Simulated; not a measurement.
# A MgS/LiCl heterostructure: alignment and tunnelling, part 4 of 5

Is the second crystal in MgS/LiCl a barrier for electrons, for holes, or both? The lead is MgS rock salt(001) and the layer set into it LiCl rock salt(001), on a common net of side 3.698 Å (+0.0 % and +1.6 % against typed lattice constants near PBE's). Layer spacings come from each crystal relaxed along the normal on that net, and the joins take the mean spacing. The first steps treat the bulk crystals alone. r2SCAN has lattice constants of its own, so the true strain differs.

r2SCAN DFT, plane waves, PAW files (the session's first sound run).

So far, slowest decay in the lead, at its filling level (Å⁻¹): step 6 (T(E) of the stack, stack MgS 7 / LiCl 1, barrier thickness …) 0.266.

The structure was built from a prototype and need not be the compound's stable phase.

**10. T(E) of the stack, stack MgS 7 / LiCl 5, barrier thickness 12.61 Å**

Level of this step: r2SCAN DFT, plane waves, PAW files; ballistic transmission by layer matching, the first crystal as both leads.

System of this step: MgS (7) / LiCl (5). The cell holds 24 atoms: 7 S, 7 Mg, 5 Cl and 5 Li. Its edges and angles: a = 3.698 Å, b = 3.698 Å, c = 30.728 Å, α = 90.0°, β = 90.0°, γ = 90.0°. Regions: 0: MgS, 14 atoms (7 S and 7 Mg); 1: LiCl, 10 atoms (5 Cl and 5 Li). The structure's axis is c.

A thicker layer on the same net, with the same lead.

input.yaml reads:

```yaml
crystal:
  lattice:
    - [3.698, 0.0, 0.0]
    - [0.0, 3.698, 0.0]
    - [0.0, 0.0, 30.7280700994]
  atoms:
    - { symbol: S, position: [0.0, 0.0, 0.0] }
    - { symbol: Mg, position: [0.5, 0.5, 0.0] }
    - { symbol: S, position: [0.5, 0.5, 0.0843915136] }
    - { symbol: Mg, position: [0.0, 0.0, 0.0843915136] }
    - { symbol: S, position: [0.0, 0.0, 0.1687830271] }
    - { symbol: Mg, position: [0.5, 0.5, 0.1687830271] }
    - { symbol: S, position: [0.5, 0.5, 0.2531745407] }
    - { symbol: Mg, position: [0.0, 0.0, 0.2531745407] }
    - { symbol: S, position: [0.0, 0.0, 0.3375660543] }
    - { symbol: Mg, position: [0.5, 0.5, 0.3375660543] }
    - { symbol: S, position: [0.5, 0.5, 0.4219575678] }
    - { symbol: Mg, position: [0.0, 0.0, 0.4219575678] }
    - { symbol: S, position: [0.0, 0.0, 0.5063490814] }
    - { symbol: Mg, position: [0.5, 0.5, 0.5063490814] }
    - { symbol: Cl, position: [0.5, 0.5, 0.5894707787] }
    - { symbol: Li, position: [0.0, 0.0, 0.5894707787] }
    - { symbol: Cl, position: [0.0, 0.0, 0.6713226597] }
    - { symbol: Li, position: [0.5, 0.5, 0.6713226597] }
    - { symbol: Cl, position: [0.5, 0.5, 0.7531745407] }
    - { symbol: Li, position: [0.0, 0.0, 0.7531745407] }
    - { symbol: Cl, position: [0.0, 0.0, 0.8350264217] }
    - { symbol: Li, position: [0.5, 0.5, 0.8350264217] }
    - { symbol: Cl, position: [0.5, 0.5, 0.9168783027] }
    - { symbol: Li, position: [0.0, 0.0, 0.9168783027] }
kpoints:
  mp_grid: { grid: [8, 8, 1] }
scf:
  occupations: { method: fixed }
  max_iter: 120
hamiltonian:
  xc: r2scan
output:
  eigenvalues: true
  dos: { projected: true, e_range: [-5, 7], de: 0.05 }
  transmission:
    leads: [[6, 8]]
    kpoints: [[0.0, 0.0]]
    e_range: [-1.5, 5.4]
    de: 0.09
  write_potential: true
  write_density: true
  volumetric_format: npy
checkpoint:
  write: b5.run
  compress: false
  write_wavefunctions: false
```

The run is started by

```console
dft run input.yaml --threads 4 --pin off --max-ram 10240MiB --backend cpu --events-out ev --progress --plain --runs-dir out
```

Numbers of over 12 decimals in the logs are rounded to 6 here.

The program printed:

```text
[...]
Crystal: 24 atoms, lattice volume = 420.213 Å³
Basis set: ecut = 500 eV, 10705 PW (Γ), exchange–correlation on 108×108×900 points (64 copies of the dense FFT grid, shifted against one another)
Bands: 105, of which v1, the nominal top of the filled ones, is band 81 counted from 1 (80 counted from 0)
Symmetry: 16 space group operations
[...]
k-points: 15 of 64
[...]
k-point 14: bands = [... 77 lower, 3.3842, 3.3842, 3.5018, 3.5631, 8.7091, 8.9306, 9.0503, 9.6482, ... 20 higher]
--- Transmission ---
  basis      : 145 plane waves across, 45 finite elements along
  points     : 1, as listed
[...]
channels       : 0.000000e0 a spin
[...]
slowest decay  : 0.2709 /Å at (0.0000, 0.0000)
  junction   : crystal 0 to crystal 0, 8.38 to 36.51 Å
    transmission   : 0.000000e0 a spin
[...]
[key lines of the parts left out:]
SCF converged after 7 iterations
Free energy (F): -26312.754661 eV
Fermi energy:    5.112041 eV
```

Elapsed: 29 s, on 4 threads of Arm Neoverse V2, shared host; peak memory 2.3 GiB; 1.8 min of CPU time.

One spin. Table of transmission, mean over the listed wavevectors by energy, zero at the highest filled level on the SCF mesh:

```csv
energy (eV),"transmission, mean over the listed wavevectors"
-1.500,4.5e-5
-0.960,1.6e-5
-0.510,7.2e-6
0.030,2.0e-7
0.480,0
1.020,0
1.470,0
2.010,0
2.460,0
3.000,0
3.540,9.4e-7
3.990,1.7e-4
4.530,0.810
4.620,0.956
4.980,0.991
```

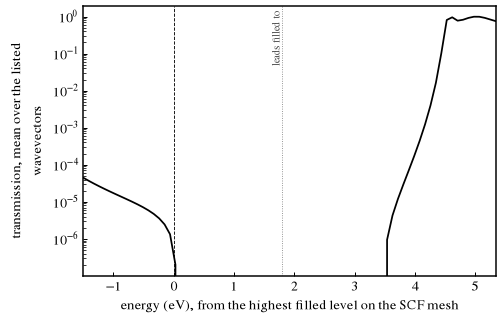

Transmission, mean over the listed wavevectors against energy.

At the listed wavevectors the lead's channels close after +0.03 eV and open again at +3.54 eV (grid energies). At +3.74 eV, 0.2 eV over the upper of these grid energies, the mean transmission is 1.6e-5, and at -0.17 eV it is 2.7e-6. In the worse lead the potential repeats within 1.2 meV, which the program lets pass.

**11. The series together**

Times are for 4 threads of Arm Neoverse V2, shared host. The series side by side:

```csv
no.,barrier thickness (Å),potential step in the lower lead (meV),time,memory (GiB)
1,2.55,1.3,14 s,1.4
2,5.07,1.2,23 s,1.8
3,7.58,1.1,21 s,1.8
4,10.1,1.2,32 s,2.2
5,12.61,1.2,29 s,2.3
```

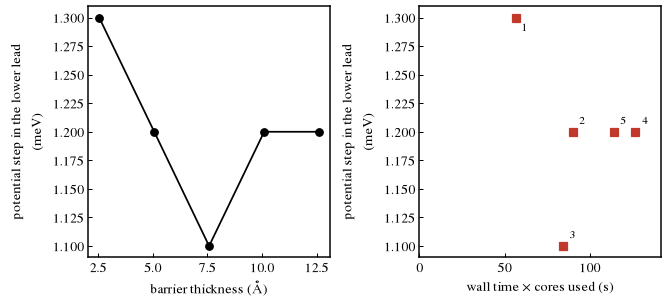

The series as plots; the last panel sets the first result against cost, with the runs numbered as in the table.

The runs together. The transmission, mean over the listed wavevectors by energy, zero at the highest filled level on the SCF mesh:

```csv
energy (eV),2.55,5.07,7.58,10.1,12.61
-1.500,0.412,0.0404,0.00410,4.3e-4,4.5e-5
-0.960,0.525,0.0362,0.00263,2.0e-4,1.6e-5
-0.510,0.433,0.0246,0.00154,1.0e-4,7.2e-6
0.030,0.0296,0.00116,5.6e-5,3.2e-6,2.0e-7
0.480,0,0,0,0,0
1.020,0,0,0,0,0
1.470,0,0,0,0,0
2.010,0,0,0,0,0
2.460,0,0,0,0,0
3.000,0,0,0,0,0
3.540,0.0274,1.8e-6,3.2e-5,4.9e-6,9.4e-7
3.990,0.364,3.8e-4,0.00243,5.4e-4,1.7e-4
4.530,0.988,0.459,0.717,0.727,0.810
4.620,0.669,0.986,0.931,0.943,0.956
4.710,0.905,0.988,0.926,0.820,0.775
4.980,1.14,0.793,0.752,0.842,0.991
```

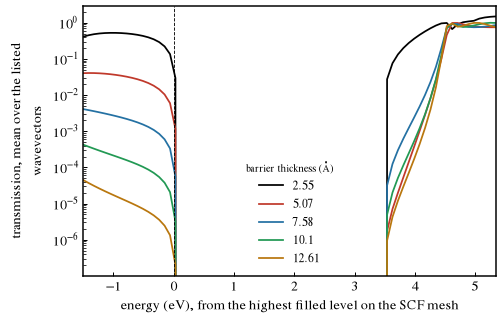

Transmission, mean over the listed wavevectors against energy.

**12. Aligning the bands**

This step: Band offsets by the line-up of averaged potentials, r2SCAN DFT, plane waves, PAW files.

The middles of both crystals in the thickest stack are taken as bulk-like. The averaged potential there ties each bulk run's band edges to one scale.

align.yaml reads:

```yaml
offset:
  left: { bulk: { run: MgS.run }, window: [5.815, 11.002], period: 2.5932 }
  right: { bulk: { run: LiCl.run }, window: [21.689, 25.894], period: 2.5152 }
  interface: { run: b5.run, axis: 3 }
```

The run is started by

```console
dft align-bands align.yaml -- --threads 4 --pin off
```

The program printed:

```text
valence offset -2.707 eV, conduction offset +0.960 eV (right less left)
  left: levels by r2scan on the potential of r2scan; from 5.82 to 11.00 Å its average varies by 0.0007 eV and climbs by +0.0002; the bulk's density to 0.00 %
  right: levels by r2scan on the potential of r2scan; from 21.69 to 25.89 Å its average varies by 0.0094 eV and climbs by -0.0067; the bulk's density to 0.00 %
  line-up +1.3928 eV
```

The job ended after 0.07 s (4 threads).

Numbers from this step:

* valence-band offset: -2.707 eV
* conduction-band offset: 0.9604 eV
* line-up of the mean potentials: 1.393 eV
* climb of the potential across the left window: 2.41e-4 eV
* climb of the potential across the right window: -0.006711 eV

The valence offset is -2.71 eV. Inside the windows the averaged potential varies by 0.0094 eV at most, within the program's limit of 0.03 eV. By hand: the valence edge lies +3.282 eV from the mean potential in the first crystal and -0.817 eV in the second, and the means differ by +1.393 eV across the join, so the offset is (-0.817) − (+3.282) + (+1.393) = -2.707 eV.

**13. The alignment as a diagram**

This step: Band alignment, r2SCAN DFT, plane waves, PAW files.

No new run: the edges on one scale.

The band alignment (eV, zero at the valence edge of the left side):

```csv
,conduction bottom,valence top
MgS (r2SCAN),3.41,0.00
LiCl (r2SCAN),4.37,-2.71
```

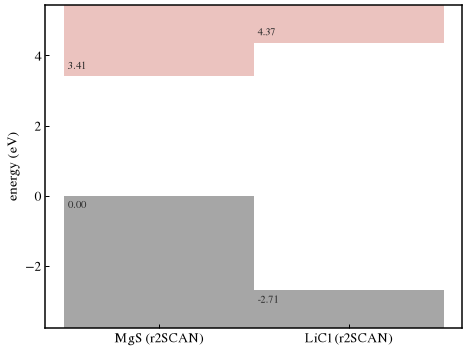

Band alignment. Shaded: valence and conduction bands.

**14. Relaxation**

This step: r2SCAN DFT, plane waves, PAW files.

The stack is relaxed at a fixed cell, since the spacings at the joins were only estimated. The total length stays as laid. The atoms in the middle of the lead are held.

Edit input.yaml of step 10 so:

```diff
@@ -37,16 +37,7 @@
   xc: r2scan
+relax:
+  f_tol: 0.03
+  max_steps: 40
+  constraints: [{ sites: [2, 3, 4, 5, 6, 7, 8, 9, 10, 11] }]
 output:
-  eigenvalues: true
-  dos: { projected: true, e_range: [-5, 7], de: 0.05 }
-  transmission:
-    leads: [[6, 8]]
-    kpoints: [[0.0, 0.0]]
-    e_range: [-1.5, 5.4]
-    de: 0.09
-  write_potential: true
-  write_density: true
-  volumetric_format: npy
-checkpoint:
-  write: b5.run
-  compress: false
-  write_wavefunctions: false
+  forces: true
```

The run is started by

```console
dft run input.yaml --threads 4 --pin off --max-ram 10240MiB --backend cpu --events-out ev --progress --plain --runs-dir out
```

The program printed:

```text
[...]
Crystal: 24 atoms, lattice volume = 420.213 Å³
Basis set: ecut = 500 eV, 10705 PW (Γ), exchange–correlation on 108×108×900 points (64 copies of the dense FFT grid, shifted against one another)
Bands: 105, of which v1, the nominal top of the filled ones, is band 81 counted from 1 (80 counted from 0)
Symmetry: 16 space group operations
[...]
k-points: 15 of 64
[...]
SCF iter   1: F=—  HF=-26312.357425 eV  |F-HF|=—  |Δ(HF+E_count)|=         —  Δρ=5.95e-3  dr2=1.23e-1  dr2_τ=6.03e-2  ethr=1.77e-3  ⟨swp⟩=4.5  Hψ=4692  notcnv=0  defer=304
[...]
SCF iter   6: F=-26312.754660 eV  HF=-26312.754661 eV  |F-HF|=6.97e-7  |Δ(HF+E_count)|=   2.70e-6  Δρ=1.47e-5  dr2=2.13e-6  dr2_τ=9.11e-8  ethr=1.04e-8  ⟨swp⟩=2.7  Hψ=4834  notcnv=0
SCF 1 converged in 6 iterations: F = -26312.754660 eV  dr2 = 2.13e-6
[...]
relax step   1: F+E_penalty+E_count = -26312.75466017 eV  Δ(F+E_penalty+E_count) = +0.000e0 eV  max|allowed force component| = 3.983e-1 eV/Å  Δτ_max = 0.0000 Å  (6 SCF iters, dr2 threshold 2.25e-5 eV, accepted)
[...]
SCF iter   5: F=-26312.787556 eV  HF=-26312.787556 eV  |F-HF|=7.89e-8  |Δ(HF+E_count)|=   3.25e-6  Δρ=1.25e-5  dr2=1.12e-6  dr2_τ=4.48e-8  ethr=6.12e-9  ⟨swp⟩=4.0  Hψ=4704  notcnv=0
SCF 2 converged in 5 iterations: F = -26312.787556 eV  dr2 = 1.12e-6
[...]
relax step   2: F+E_penalty+E_count = -26312.78755599 eV  Δ(F+E_penalty+E_count) = -3.290e-2 eV  max|allowed force component| = 7.361e-2 eV/Å  Δτ_max = 0.0492 Å  (5 SCF iters, dr2 threshold 9.92e-6 eV, accepted)
SCF iter   1: F=—  HF=-26312.790729 eV  |F-HF|=—  |Δ(HF+E_count)|=         —  Δρ=8.33e-4  dr2=2.89e-3  dr2_τ=1.29e-2  ethr=2.34e-5  ⟨swp⟩=4.8  Hψ=3193  notcnv=0  defer=255
[...]
SCF iter   6: F=-26312.790489 eV  HF=-26312.790489 eV  |F-HF|=4.79e-9  |Δ(HF+E_count)|=   6.10e-8  Δρ=1.18e-6  dr2=1.40e-8  dr2_τ=6.13e-10  ethr=6.17e-11  ⟨swp⟩=4.0  Hψ=4549  notcnv=0
SCF 3 converged in 6 iterations: F = -26312.790489 eV  dr2 = 1.40e-8
relax step   3: F+E_penalty+E_count = -26312.79048903 eV  Δ(F+E_penalty+E_count) = -2.933e-3 eV  max|allowed force component| = 2.951e-2 eV/Å  Δτ_max = 0.0222 Å  (6 SCF iters, accepted)
[...]
SCF iter   2: F=-26312.790489 eV  HF=-26312.790489 eV  |F-HF|=1.21e-9  |Δ(HF+E_count)|=  9.42e-10  Δρ=6.81e-7  dr2=2.21e-9  dr2_τ=7.32e-11  ethr=8.64e-12  ⟨swp⟩=3.0  Hψ=3500  notcnv=0
SCF 4 converged in 2 iterations: F = -26312.790489 eV  dr2 = 2.21e-9
SCF converged after 2 iterations
Free energy (F): -26312.790489 eV
[...]
Internal energy: -26312.790489 eV  (E = F + TS)
E sigma→0 (E₀):  -26312.790489 eV
Fermi energy:    4.845858 eV
[...]
--- Forces (eV/Å), atoms counted from 1 ---
  atom   1  S      0.00000000     0.00000000     0.02950845
  atom   2  Mg    -0.00000000     0.00000000     0.01663042
  atom   3  S      0.00000000     0.00000000     0.09741544
  atom   4  Mg     0.00000000     0.00000000    -0.09963017
  atom   5  S      0.00000000     0.00000000     0.00176455
  atom   6  Mg     0.00000000     0.00000000     0.00182591
  atom   7  S      0.00000000    -0.00000000     0.00000000
  atom   8  Mg     0.00000000    -0.00000000     0.00000000
  atom   9  S      0.00000000     0.00000000    -0.00176455
  atom  10  Mg     0.00000000     0.00000000    -0.00182591
  atom  11  S      0.00000000     0.00000000    -0.09741544
  atom  12  Mg     0.00000000     0.00000000     0.09963017
  atom  13  S      0.00000000     0.00000000    -0.02950845
  atom  14  Mg    -0.00000000     0.00000000    -0.01663042
  atom  15  Cl    -0.00000000     0.00000000     0.00730237
  atom  16  Li     0.00000000     0.00000000     0.01803038
  atom  17  Cl    -0.00000000     0.00000000    -0.02174769
  atom  18  Li     0.00000000     0.00000000     0.02730004
  atom  19  Cl     0.00000000    -0.00000000     0.00000000
  atom  20  Li     0.00000000    -0.00000000     0.00000000
  atom  21  Cl    -0.00000000     0.00000000     0.02174769
  atom  22  Li    -0.00000000     0.00000000    -0.02730004
  atom  23  Cl    -0.00000000     0.00000000    -0.00730237
  atom  24  Li    -0.00000000     0.00000000    -0.01803038
  max |Σ_I F_I| component: 3.47e-17 eV/Å
--- Relaxed structure (3 steps of the walk, 3 accepted, 0 SCFs on fresh bases) ---
  F+E_penalty+E_count = -26312.79048903 eV   max|allowed force component| = 2.951e-2 eV/Å
  atoms:
    - { symbol: S, position: [0, 0, -0.00037824] }
    - { symbol: Mg, position: [0.500000, 0.500000, 0.00127892] }
    - { symbol: S, position: [0.500000, 0.500000, 0.084392] }
    - { symbol: Mg, position: [0.0, 0.0, 0.084392] }
    - { symbol: S, position: [0.0, 0.0, 0.1687830271] }
    - { symbol: Mg, position: [0.500000, 0.500000, 0.1687830271] }
    - { symbol: S, position: [0.500000, 0.500000, 0.2531745407] }
    - { symbol: Mg, position: [0.0, 0.0, 0.2531745407] }
    - { symbol: S, position: [0.0, 0.0, 0.3375660543] }
    - { symbol: Mg, position: [0.500000, 0.500000, 0.3375660543] }
    - { symbol: S, position: [0.500000, 0.500000, 0.4219575678] }
    - { symbol: Mg, position: [0.0, 0.0, 0.4219575678] }
    - { symbol: S, position: [0, 0.0, 0.506727] }
    - { symbol: Mg, position: [0.500000, 0.500000, 0.505070] }
    - { symbol: Cl, position: [0.500000, 0.500000, 0.590177] }
    - { symbol: Li, position: [0, 0, 0.587807] }
    - { symbol: Cl, position: [0, 0, 0.671473] }
    - { symbol: Li, position: [0.500000, 0.500000, 0.671888] }
    - { symbol: Cl, position: [0.500000, 0.500000, 0.753175] }
    - { symbol: Li, position: [0, 0, 0.753175] }
    - { symbol: Cl, position: [0, 0, 0.834876] }
    - { symbol: Li, position: [0.500000, 0.500000, 0.834461] }
    - { symbol: Cl, position: [0.500000, 0.500000, 0.916172] }
    - { symbol: Li, position: [0, 0, 0.918542] }
```

Run time: 43 s. Hardware: 4 threads; peak memory 2.2 GiB; 2.8 min of CPU time.

The steps of the relaxation:

```csv
step,energy less that of the first step (eV),largest force component (eV/Å)
1,0.0000,0.3983
2,-0.0329,0.0736
3,-0.0358,0.0295
```

The run keeps the 16 symmetry operations that it works with, so distortions that break them were not tested.

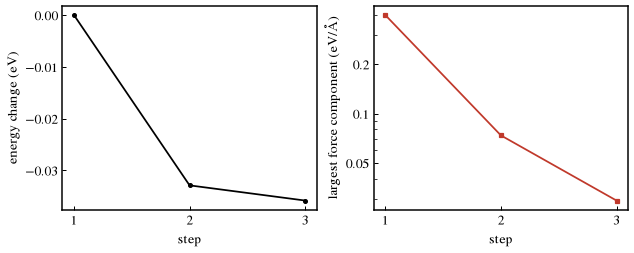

Energy and largest force along the relaxation.

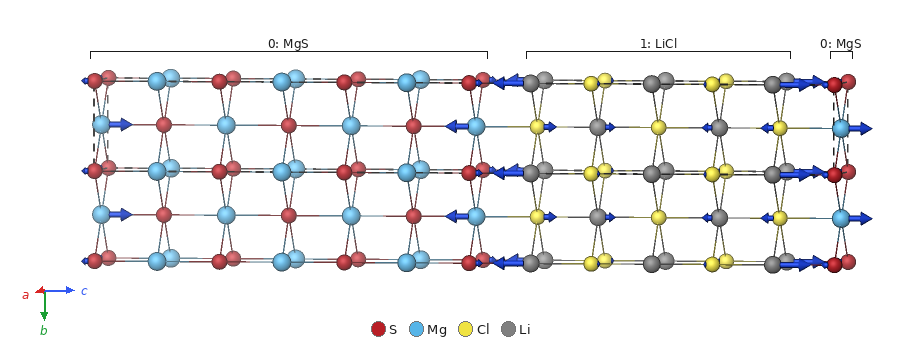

Displacements in the relaxation, exaggerated; the longest in the cell stands for 0.05 Å. 1×2×1 cells are drawn. Some periodic images of atoms are drawn too.

The atoms that moved most (Å):

```csv
atom,dx,dy,dz,length
Li16,0.000,0.000,-0.051,0.051
Li24,0.000,0.000,0.051,0.051
Mg14,0.000,0.000,-0.039,0.039
Mg2,0.000,0.000,0.039,0.039
Cl23,0.000,0.000,-0.022,0.022
Cl15,0.000,0.000,0.022,0.022
Li18,0.000,0.000,0.017,0.017
Li22,0.000,0.000,-0.017,0.017
```

This step gave:

| Property | Result |
| --- | --- |
| free energy | -26312.7905 eV |
| Fermi energy | 4.846 eV |

The largest force component on a free atom ends at 0.030 eV/Å.

(Continued in part 5 of 5.)

[Logs are printed without paths, hosts, clocks, repeated set-up lines and the standing remarks that a program may print on its own settings, such as how far it seeks lower states.]

[Hosts, paths, dates, database ids (printed as entryN), source tags and the programs' standing remarks are cut or masked in the printed files.]
